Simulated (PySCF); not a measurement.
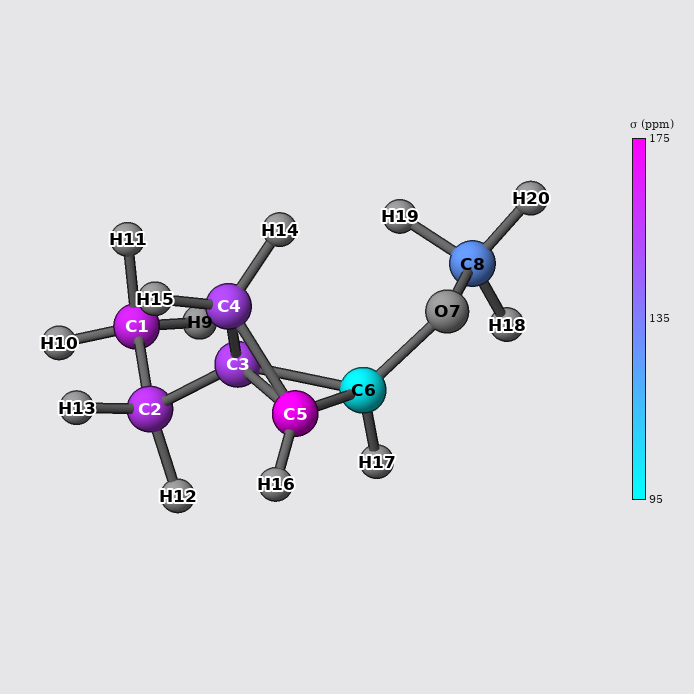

Atoms are coloured by their isotropic NMR shieldings (C only, the others grey). Geometry: a frame of a GFN2-xTB molecular-dynamics simulation, not a minimum. Method: GIAO PBE0/pcSseg-1 NMR shielding, non-relativistic, gas phase (PySCF 2.14.0).

### Which C atom is the most shielded (lowest chemical shift)?

C5 (174.5 ppm).

### Which C atom is the least shielded (highest chemical shift)?

C6 (98.2 ppm).

### How wide is the range of C shifts?

76.3 ppm.

List the isotropic NMR shieldings of the C atoms.

```json
{"atom": "C1", "σ (ppm)": "163.3"}
{"atom": "C2", "σ (ppm)": "156.8"}
{"atom": "C3", "σ (ppm)": "153.0"}
{"atom": "C4", "σ (ppm)": "151.6"}
{"atom": "C5", "σ (ppm)": "174.5"}
{"atom": "C6", "σ (ppm)": "98.2"}
{"atom": "C8", "σ (ppm)": "126.8"}
```

Cost: the PBE0/pcSseg-1 NMR shielding run behind this (20 atoms in its input) took 51 s on one thread of Arm Neoverse N1, with a peak memory of 0.87 GiB. The host was shared with other jobs.
